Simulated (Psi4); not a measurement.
# A workflow on CH6Sn (SMILES [CH3][SnH3])

Wanted: a structure relaxation (r2SCAN-D4/def2-SVP), then the harmonic vibrations of CH6Sn. 

The calculation is run with Psi4 1.11.

## Step 1: The molecule

CH6Sn: 8 atoms, total charge 0, spin state singlet. SMILES: `[CH3][SnH3]`. The shape is that of a PBE0-D4/def2-TZVP optimisation. The run starts from this shape.

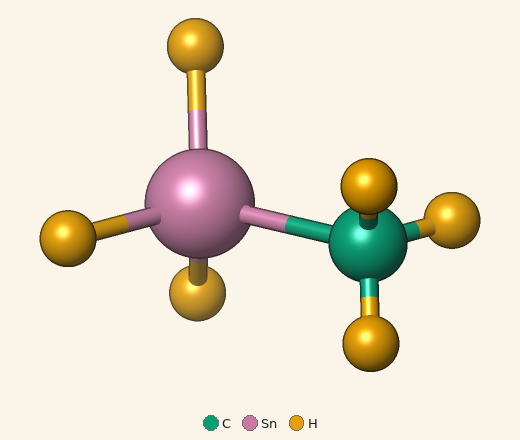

Viewed from a chosen angle; carbon teal, tin pink, hydrogen amber.

## Step 2: A structure relaxation at r2SCAN-D4/def2-SVP (density fitting, core potential) (run 1)

Input file calc.inp:

```
memory 1600 MB

molecule geom {
  0 1
  C      1.094500     0.367400    -0.110600
  Sn    -0.919400    -0.329100     0.082100
  H      1.300500     0.627700    -1.148800
  H      1.789300    -0.411200     0.204000
  H      1.244600     1.249200     0.512300
  H     -2.012000     0.886800    -0.417500
  H     -1.156700    -1.716400    -0.887800
  H     -1.248700    -0.731500     1.710400
  units angstrom
}

set {
  basis        def2-SVP
  geom_maxiter 60
}

e_tot, wfn = opt('r2scan-d4', return_wfn=True)
print_variables()
```

Run with:

```bash
$ psi4 calc.inp calc.out -n 1
```

calc.out:

```text
[...]
    !!!  WARNING: ECP capability is in beta. Please check occupations closely.  !!!
[...]
  Running in c1 symmetry.
[...]
  Nuclear repulsion =   80.491966809413057
[...]
  Multiplicity = 1
[...]
  Nalpha       = 17
  Nbeta        = 17
[...]
    Number of basis functions: 70
[...]
   @DF-RKS iter   1:  -255.69685961661449   -1.21231e+00   1.04195e-02 DIIS/ADIIS
[...]
    !!!  WARNING: ECP capability is in beta. Please check occupations closely.  !!!
[...]
   @DF-RKS iter   7:  -255.99550175385568   -1.22213e-12   2.34803e-09 DIIS
[...]
    Orbital Energies [Eh]
    ---------------------
    Doubly Occupied:
       1A    -10.048657     2A     -5.031965     3A     -3.370708
       4A     -3.370707     5A     -3.370254     6A     -0.959784
       7A     -0.959782     8A     -0.959421     9A     -0.955133
      10A     -0.955133    11A     -0.646883    12A     -0.468513
      13A     -0.373308    14A     -0.373306    15A     -0.289113
      16A     -0.289099    17A     -0.273148
[...]
  @DF-RKS Final Energy:  -255.99550175385568
   => Energetics <=
    Nuclear Repulsion Energy =             79.9528124635508561
    One-Electron Energy =                -590.1591623176373105
    Two-Electron Energy =                 279.9143443648774792
    DFT Exchange-Correlation Energy =     -25.7025363016603627
    Empirical Dispersion Energy =          -0.0009599629863486
    VV10 Nonlocal Energy =                  0.0000000000000000
    Total Energy =                       -255.9955017538556774
[...]
 Multipole Moments:
 ------------------------------------------------------------------------------------
     Multipole            Electronic (a.u.)      Nuclear  (a.u.)        Total (a.u.)
 ------------------------------------------------------------------------------------
 L = 1.  Multiply by 2.5417464519 to convert [e a0] to [Debye]
 Dipole X            :        -19.1787037           19.4632057            0.2845019
 Dipole Y            :         -6.6316310            6.7301366            0.0985056
 Dipole Z            :          1.8361231           -1.8633528           -0.0272297
 Magnitude           :                                                    0.3023014
[...]
  -Total Gradient:
     Atom            X                  Y                   Z
    ------   -----------------  -----------------  -----------------
       1       -0.000121008016    -0.000042254350     0.000008044779
       2        0.000059681959     0.000017684367     0.000002659737
       3       -0.000035977262     0.000022861467    -0.000179542992
       4        0.000049408049    -0.000168847701     0.000059300941
       5       -0.000051287283     0.000129335066     0.000119497872
       6       -0.000010351860    -0.000077227312     0.000009398016
       7       -0.000039774197     0.000057853741     0.000057704464
       8       -0.000023766621    -0.000007802895    -0.000041946921
[...]
    Final optimized geometry and variables:
    Molecular point group: c1
    Full point group: C1
    Geometry (in Angstrom), charge = 0, multiplicity = 1:
    C            1.812796733795     0.626888613035    -0.173526973831
    SN          -0.216634983194    -0.074912499469     0.020738497029
    H            2.021246678260     0.888855335133    -1.221077617791
    H            2.514108569943    -0.158206359051     0.144632405812
    H            1.964431209570     1.517047026642     0.454209321891
    H           -1.312036822695     1.146312672803    -0.480542259836
    H           -0.453434292965    -1.466781881169    -0.953418350797
    H           -0.545641222564    -0.479048576122     1.655067581174
  Variable Map:
  ----------------------------------------------------------------------------
[...]
```

The script printed:

```text
Optimizer: Optimization complete!
```

Run time: 45 s. Hardware: 1 thread of Intel Xeon Platinum 8259CL at 2.50GHz (Skylake/Cascade Lake), shared host; peak memory 1 GiB.

Steps, from the record of the run:

```tsv
step	energy from the first frame kept (eV)	largest force (eV/Å)
0	0.0000	0.3304
1	-0.0071	0.0545
2	-0.0075	0.0095
```

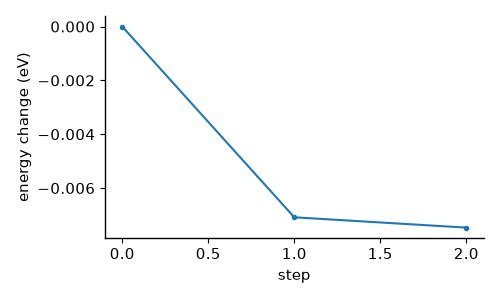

Energy along the run.

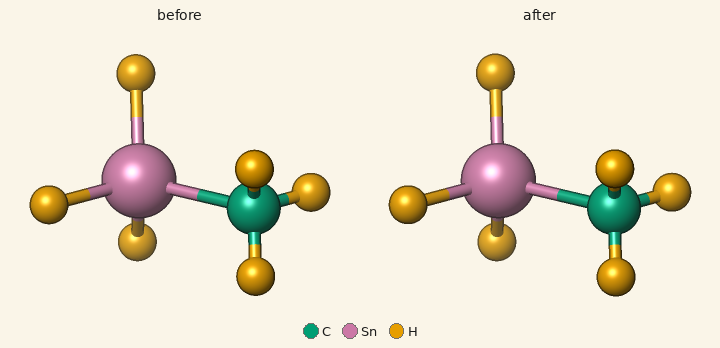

Before and after, at one scale.

After the run. Bond lengths: C1–Sn2 2.156 Å, C1–H3 1.100 Å, C1–H4 1.100 Å, C1–H5 1.100 Å, Sn2–H6 1.715 Å, Sn2–H7 1.715 Å, Sn2–H8 1.715 Å. Some angles: C1–Sn2–H6 110.1°, C1–Sn2–H7 110.1°, C1–Sn2–H8 110.1°, Sn2–C1–H3 110.0°, Sn2–C1–H4 110.0°, Sn2–C1–H5 110.0°, H6–Sn2–H7 108.9°, H6–Sn2–H8 108.9°, H7–Sn2–H8 108.9°, H3–C1–H4 109.0°.

## Step 3: The harmonic vibrations at r2SCAN-D4/def2-SVP (density fitting, core potential) (run 2)

Input file ch6sn.dat:

```
memory 1600 mb

molecule {
  0 1
  C      2.09434189     0.70317654    -0.21162854
  Sn    -1.74072878    -0.62303514     0.15548100
  H      2.48825530     1.19822242    -2.19121114
  H      3.41962950    -0.78043799     0.38960672
  H      2.38089051     2.38533326     0.97462247
  H     -3.81073667     1.68474564    -0.79180281
  H     -2.18821404    -3.25328636    -1.68540894
  H     -2.36246001    -1.38674150     3.24391520
  units bohr
}

set globals {
  basis                      def2-SVP
  t                          298.15
  rotational_symmetry_number 3
}

energy_value, wavefunction = frequencies('r2scan-d4', return_wfn=True)
```

Run with:

```bash
$ psi4 ch6sn.dat ch6sn.out -n 1
```

ch6sn.out (excerpt; [...] marks lines left out):

```text
[...]
  Running in c1 symmetry.
[...]
  Nuclear repulsion =   79.952807931575023
[...]
  Multiplicity = 1
[...]
  Nalpha       = 17
  Nbeta        = 17
[...]
    Number of basis functions: 70
[...]
   @DF-RKS iter   1:  -255.70168573105883   -1.23454e+00   1.03199e-02 DIIS/ADIIS
[...]
   @DF-RKS iter  11:  -255.99550074471807   -2.33058e-12   4.18828e-09 DIIS
[...]
  @DF-RKS Final Energy:  -255.99550074471807
   => Energetics <=
    Nuclear Repulsion Energy =             79.9650096729745457
    One-Electron Energy =                -590.1837819745237539
    Two-Electron Energy =                 279.9272940640001934
    DFT Exchange-Correlation Energy =     -25.7030625010293612
    Empirical Dispersion Energy =          -0.0009600061396671
    VV10 Nonlocal Energy =                  0.0000000000000000
    Total Energy =                       -255.9955007447180719
[...]
 Multipole Moments:
[...]
  -Total Gradient:
     Atom            X                  Y                   Z
    ------   -----------------  -----------------  -----------------
       1       -0.000112186834    -0.000043260660     0.000018741475
       2       -0.000043741551    -0.000259433693     0.000243534568
       3       -0.000042161346     0.000020219283    -0.000182020331
       4        0.000051876495    -0.000164481157     0.000059891735
       5       -0.000050163015     0.000130041681     0.000121636447
       6       -0.000004578003    -0.000052811075     0.000021727309
       7       -0.000009793419     0.000258173523     0.000257306406
       8        0.000042727418     0.000063434887    -0.000507734968
[...]
  ==> Harmonic Vibrational Analysis <==
[...]
  Freq [cm^-1]                 177.8690            356.5303            445.1573
[...]
  IR activ [km/mol]             0.4099             22.6370             19.7630
[...]
  Freq [cm^-1]                 521.2225            683.2385            725.0983
[...]
  IR activ [km/mol]            23.8086             160.3723            89.1591
[...]
  Freq [cm^-1]                 741.5783            782.4526            806.5907
[...]
  IR activ [km/mol]            86.3905             52.3877             11.5513
[...]
  Freq [cm^-1]                1204.0897           1434.6375           1437.8875
[...]
  Freq [cm^-1]                1901.4118           1908.0177           1928.1524
[...]
  Freq [cm^-1]                3049.8909           3169.5575           3169.9299
[...]
```

The script printed:

```text
Warning: used thermodynamics relations inappropriate for low-frequency modes: ['177.8690' '356.5303' '445.1573' '521.2225']
```

Run time: 11 min. Hardware: 1 thread of Intel Xeon Platinum 8259CL at 2.50GHz (Skylake/Cascade Lake), shared host; peak memory 1 GiB.

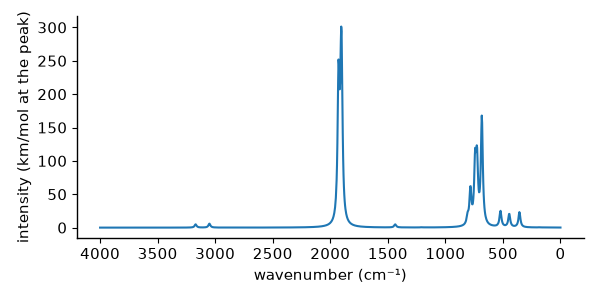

Harmonic infrared spectrum, unscaled, lines broadened by 10 cm⁻¹.

## Step 4: Results

| quantity | value |
| --- | --- |
| run 1, r2SCAN-D4/def2-SVP: total energy at the end | -255.99550 Eh |
| run 1, r2SCAN-D4/def2-SVP: dipole moment | 0.77 D |
| run 1, r2SCAN-D4/def2-SVP: HOMO energy | -7.43 eV |
| run 1, r2SCAN-D4/def2-SVP: LUMO energy | 0.39 eV |
| run 1, r2SCAN-D4/def2-SVP: HOMO–LUMO gap | 7.82 eV |
| run 1, r2SCAN-D4/def2-SVP: dispersion energy | -2.52 kJ/mol |
| run 2, r2SCAN-D4/def2-SVP: lowest harmonic wavenumber | 178 cm⁻¹ |
| run 2, r2SCAN-D4/def2-SVP: highest harmonic wavenumber | 3170 cm⁻¹ |
| run 2, r2SCAN-D4/def2-SVP: zero-point energy | 146.2 kJ/mol |
| run 2, r2SCAN-D4/def2-SVP: ideal-gas entropy at 298.15 K (symmetry number 3 as used) | 67.3 cal/(mol K) |

In words: The optimisation (run 1, r2SCAN-D4/def2-SVP) took 3 steps and changed the energy by -0.007 eV. All 18 modes (run 2, r2SCAN-D4/def2-SVP) are real, so the shape is a minimum at this level.
